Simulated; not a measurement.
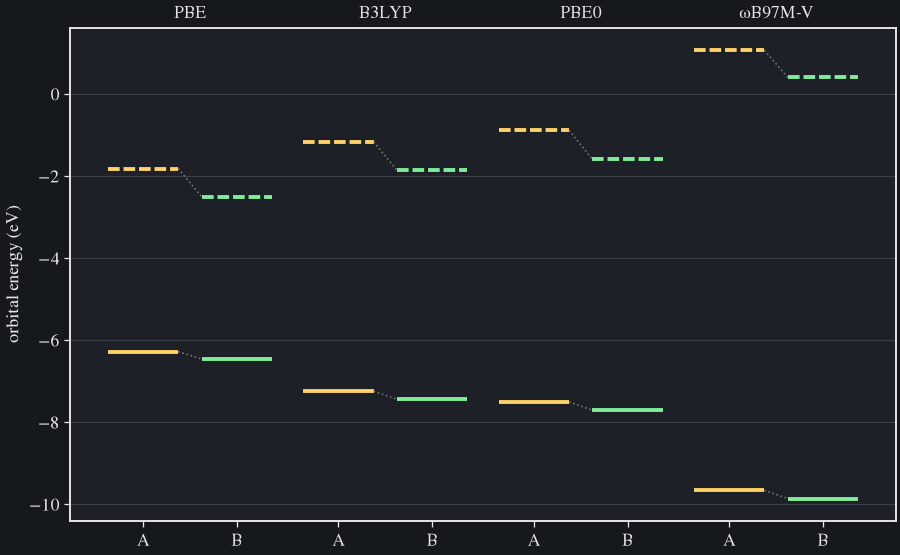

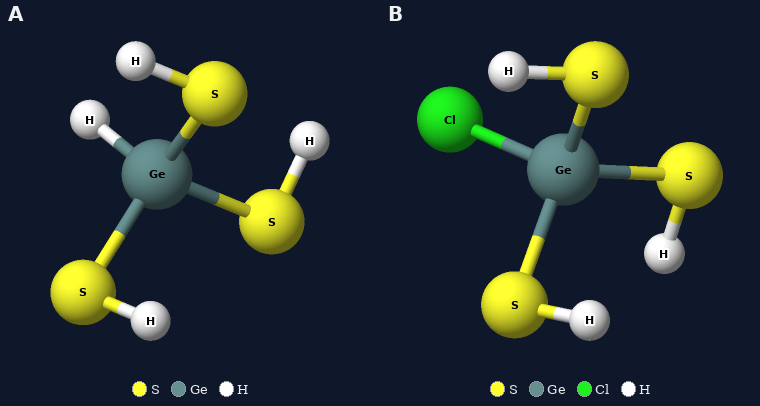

One change: A, GeH₄S₃ (SMILES [SH][GeH]([SH])[SH]), becomes B, GeH₃S₃Cl (SMILES [SH][Ge]([SH])([SH])[Cl]). H on Ge is replaced by Cl. HOMO (solid) and LUMO (dashed) computed in def2-TZVPP at PBE0-D4/def2-TZVP geometries, both minima by their frequencies, gas phase. Empty levels above zero depend strongly on the basis.

What does the change do to HOMO and LUMO?

Answer. PBE: the HOMO falls by 0.18 eV, the LUMO falls by 0.69 eV, and the separation goes from 4.46 to 3.95 eV. B3LYP: the HOMO falls by 0.20 eV, the LUMO falls by 0.70 eV, and the separation goes from 6.08 to 5.58 eV. PBE0: the HOMO falls by 0.20 eV, the LUMO falls by 0.70 eV, and the separation goes from 6.62 to 6.12 eV. ωB97M-V: the HOMO falls by 0.21 eV, the LUMO falls by 0.66 eV, and the separation goes from 10.72 to 10.26 eV.

Do the functionals agree on the effect?

Answer. They agree on the direction for both levels; the HOMO shift lies between −0.21 and −0.18 eV and the LUMO shift between −0.70 and −0.66 eV, while the separations themselves differ by up to 6.3 eV between functionals.
